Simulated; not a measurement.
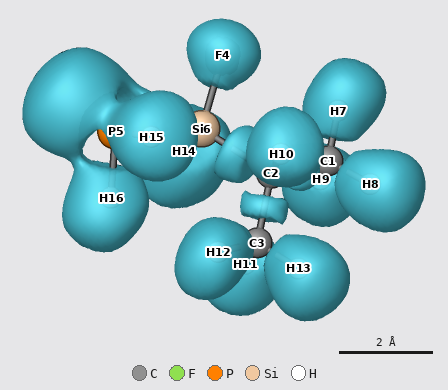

Figure. C₃H₁₀FPSi. Isosurface of the electron localisation function at 0.75 (cyan), seen at a tilt. Core shells and regions of very low density are left out.

Geometry: PBE-D3(BJ)/def2-SVP.

Method: isolated molecule in a Gaussian basis; Kohn-Sham density functional theory, functional PBE0.

```xyz
16

C    -0.8244    2.0961   -1.1011
C     0.3757    1.1580   -0.8888
C     0.3323   -0.0659   -1.8158
F     0.4840    2.0322    1.8294
P     2.3290   -0.5440    1.5271
Si    0.4824    0.6466    0.9331
H    -0.7785    2.9792   -0.4332
H    -0.8627    2.4617   -2.1495
H    -1.7835    1.5724   -0.9008
H     1.3128    1.7269   -1.0902
H    -0.5598   -0.6965   -1.6133
H     1.2292   -0.7086   -1.7039
H     0.2751    0.2452   -2.8805
H    -0.7332   -0.1502    1.3308
H     3.1535    0.0897    0.5270
H     1.9499   -1.6145    0.6369
```

**What do the ELF domains correspond to?**

The ELF exceeds this value in two regions between bonded C–C atoms (shared pairs), one region between bonded C–Si atoms (shared pairs), eight regions around hydrogen nuclei, one region wrapped around F (its lone pairs, merged into a ring or cap) and one joined region spread over several atoms (H, P), in which their bonds and any lone pairs are merged.

Values along some short contacts:
C–C (1.54 Å): the ELF peaks at about 0.95 between the atoms; localised, covalent bonding. Si–F (1.65 Å): the ELF peaks at about 0.85 in the valence shell of F, 0.6 Å from its nucleus, and is about 0.45 at the midpoint.

The run behind this (16 atoms in its input) needed 6.6 s on 4 threads of Arm Neoverse V1. The command was `dft run input.yaml --threads 4 --pin off --max-ram 7830MiB --events-out events.jsonl --progress --plain --runs-dir runs`. The host was shared, so the time is rough. The program was a development build.
